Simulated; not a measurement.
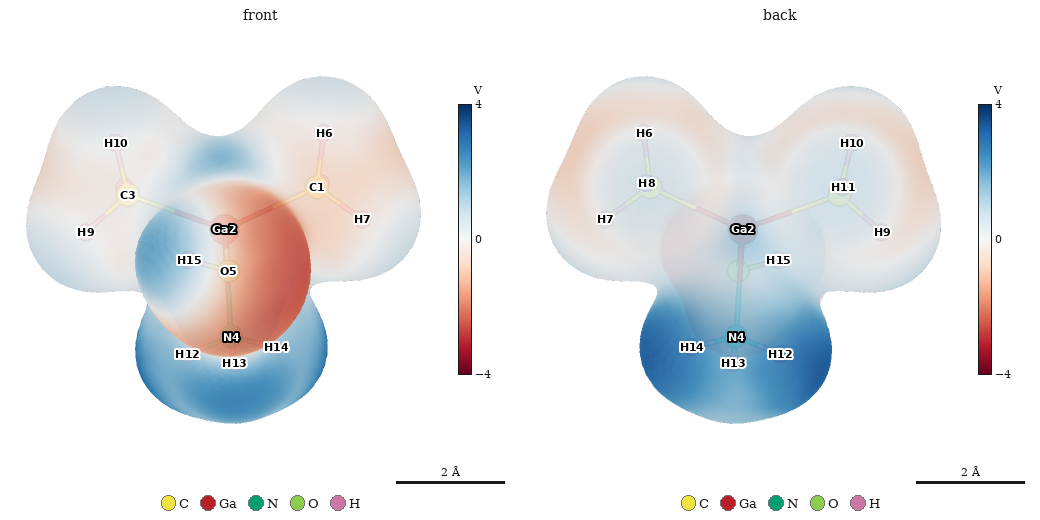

*C2H10GaNO (SMILES [CH3][Ga-]([CH3])([NH3+])[OH]). The molecular electrostatic potential painted on the density surface at 0.004 e/bohr³, seen from the front and from behind; the colour scale runs from red (negative) to blue (positive).*

Geometry: PBE0-D4/def2-TZVP.

All numbers below come from RKS PBE0-D4/def2-TZVPP.

Input

```
crystal:
  periodic: [false, false, false]
  atoms:
    - {symbol: C, position_ang: [-1.953399, 0.598088, -0.022520]}
    - {symbol: Ga, position_ang: [0.008651, 0.387475, 0.094117]}
    - {symbol: C, position_ang: [1.006843, -0.160479, 1.717851]}
    - {symbol: N, position_ang: [0.360316, -1.214965, -1.309508]}
    - {symbol: O, position_ang: [0.928228, 1.497803, -1.062224]}
    - {symbol: H, position_ang: [-2.288558, 1.435425, 0.594657]}
    - {symbol: H, position_ang: [-2.260827, 0.808925, -1.050116]}
    - {symbol: H, position_ang: [-2.484711, -0.293415, 0.322221]}
    - {symbol: H, position_ang: [2.052392, -0.387148, 1.491393]}
    - {symbol: H, position_ang: [0.999940, 0.636936, 2.465739]}
    - {symbol: H, position_ang: [0.561321, -1.043126, 2.184958]}
    - {symbol: H, position_ang: [0.955876, -1.968020, -0.987687]}
    - {symbol: H, position_ang: [0.867234, -0.662100, -1.996936]}
    - {symbol: H, position_ang: [-0.463961, -1.612226, -1.743586]}
    - {symbol: H, position_ang: [1.688955, 1.926026, -0.669159]}
basis:
  gaussian: {orbitals: def2-TZVPP}
hamiltonian: {xc: pbe0, dispersion: d4}
output: {orbitals: {seedname: orbitals}}
```

Run with:

```sh
dft run in.yaml --threads 4 --pin off --events-out ev --progress --plain --max-ram 11315MiB
```

Describe the electrostatic potential map.

The most negative region (about −2.5 V, or −58 kcal/mol for a unit charge) lies over O5, the most positive (about +3.3 V, or +76 kcal/mol for a unit charge) over H12 and H14. O5 is a likely acceptor of a hydrogen bond.

Cost: the PBE0-D4/def2-TZVPP single point behind this (15 atoms in its input) took 4.9 s on 4 threads of Intel Xeon Platinum 8259CL. The host was shared, so the time is rough. The program was a development build.
